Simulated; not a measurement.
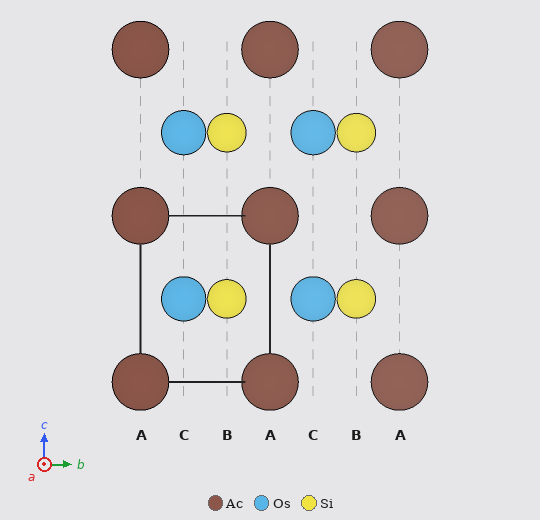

Projection along an edge of the hexagonal mesh, stacking direction c upwards. The dashed lines mark the three columns A (0, 0), B (1/3, 2/3) and C (2/3, 1/3). The sequence starts with the first layer at or above the cell's origin.

AcSiOs (space group P-6m2, No. 187). Coordinates: coordinates from a relaxation at fixed volume with DFT PBEsol, scalar-relativistic, plane waves, PAW; the starting structure was generated, so it need not be a known form of this composition.

List the layers of one repeat.

Answer. Ac(A) – Si(B)+Os(C) (two layers in 4.60 Å).

A run of the PBEsol fixed-volume relaxation behind this (3 atoms in its input) took 16 s (wall time) on 4 threads (processor not recorded). The program was a development build.
